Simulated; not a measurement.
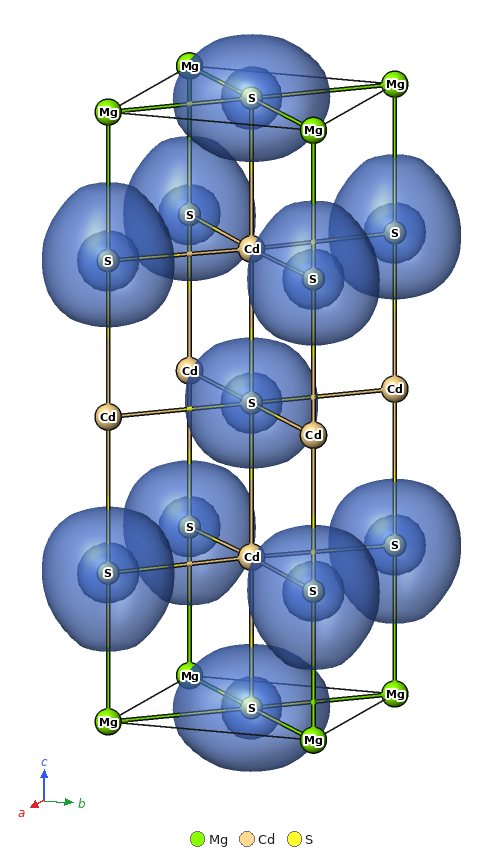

Figure 1: MgCd3S4. Isosurface of the electron localisation function at 0.7 (blue), seen slightly off an axis. Core shells and regions of very low density are left out. Sticks mark near contacts.

Space group P4/mmm; a structure generated by program, which may or may not match a known phase.

Method: DFT PBE, scalar-relativistic, plane waves, PAW.

Core electrons are frozen (PAW), and the valence fields are smoothed inside the atomic spheres.

```cif
data_structure
_symmetry_space_group_name_H-M 'P 1'
_symmetry_Int_Tables_number 1
_cell_length_a 3.8442
_cell_length_b 3.8442
_cell_length_c 10.8939
_cell_angle_alpha 90.000
_cell_angle_beta 90.000
_cell_angle_gamma 90.000
_cell_volume 160.99
loop_
_atom_site_label
_atom_site_type_symbol
_atom_site_fract_x
_atom_site_fract_y
_atom_site_fract_z
_atom_site_occupancy
Mg1 Mg 0.00000 0.00000 0.00000 1
Cd1 Cd 0.50000 0.50000 0.24737 1
Cd2 Cd 0.00000 0.00000 0.50000 1
Cd3 Cd 0.50000 0.50000 0.75263 1
S1 S 0.00000 0.00000 0.24382 1
S2 S 0.50000 0.50000 0.50000 1
S3 S 0.00000 0.00000 0.75618 1
S4 S 0.50000 0.50000 0.00000 1
```

### What do the ELF domains correspond to?

The surface consists of four regions wrapped around S (the valence shell of each), counted in one cell of 8 atoms. Regions shared between cells count once.

Values along some short contacts:
Mg–S (2.66 Å): the ELF peaks at about 0.90 in the valence shell of S, 0.9 Å from its nucleus, and falls to about 0 next to Mg (a largely ionic contact). Cd–S (2.69 Å): the ELF peaks at about 0.85 in the valence shell of S, 0.8 Å from its nucleus, and drops to about 0.15 between the two atoms.

Timing: the PBE single point behind this (8 atoms in its input) needed 4.5 min of wall time on one thread of AMD EPYC (Zen 3), with a peak memory of 1 GiB. The command was `dft run input.yaml --threads 1 --pin off --max-ram 2560MiB --backend cpu --events-out ev --progress --plain --runs-dir out`. The host was shared, so the time is rough. The program was a development build.
